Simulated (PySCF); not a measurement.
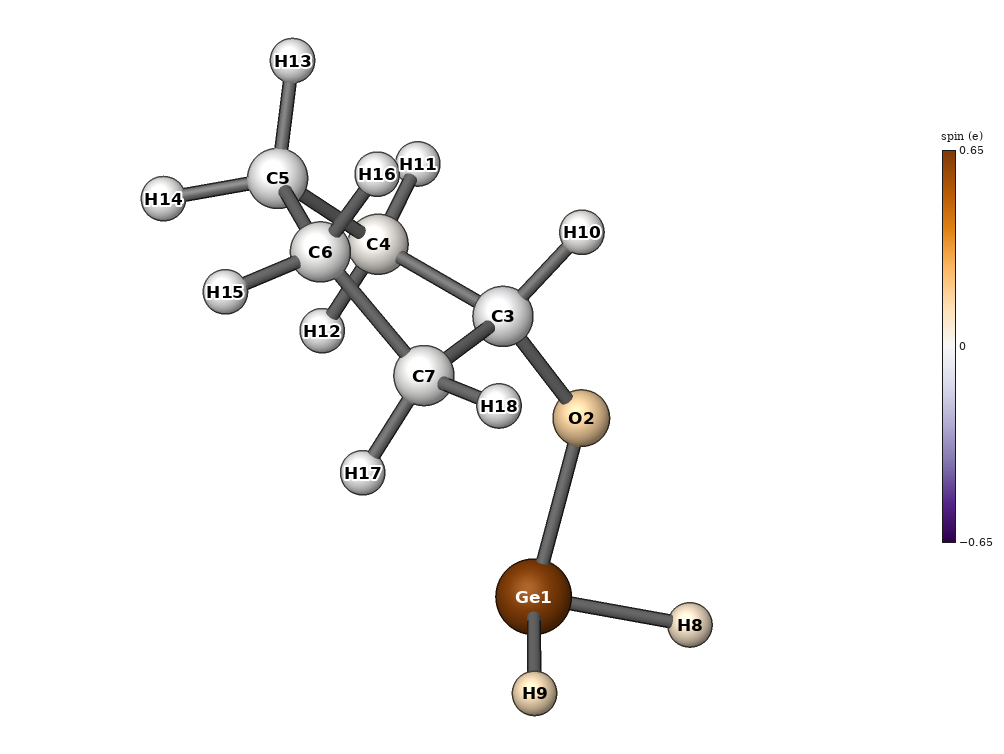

Atoms are coloured by their Mulliken spin populations. Charge 0, doublet. The computed structure is the end point of a GFN2-xTB optimisation. No frequency run is at hand to confirm it as a minimum. Method: UKS B3LYP, def2-TZVP-core on Ge, pcH-1 on C H O, non-relativistic (PySCF 2.14.0).

List the Mulliken spin populations.

| atom | value (e) |
| --- | --- |
| Ge1 | 0.62 |
| O2 | 0.16 |
| C3 | −0.01 |
| C4 | 0.02 |
| C5 | 0.00 |
| C6 | 0.00 |
| C7 | 0.00 |
| H8 | 0.08 |
| H9 | 0.12 |
| H10 | 0.01 |
| H11 | 0.00 |
| H12 | 0.00 |
| H13 | 0.00 |
| H14 | 0.00 |
| H15 | 0.00 |
| H16 | 0.00 |
| H17 | 0.00 |
| H18 | 0.00 |

Mulliken values depend strongly on the basis set. The geometry is semi-empirical. Around Ge such bond lengths and angles can be off by a tenth of an ångström or more and by several degrees, and values that hang on the shape move with them.

The PySCF run behind this (18 atoms in its input) took 7.9 min on one thread of Intel Xeon at 2.5 GHz, with a peak memory of 1.5 GiB. The host was shared with other jobs.
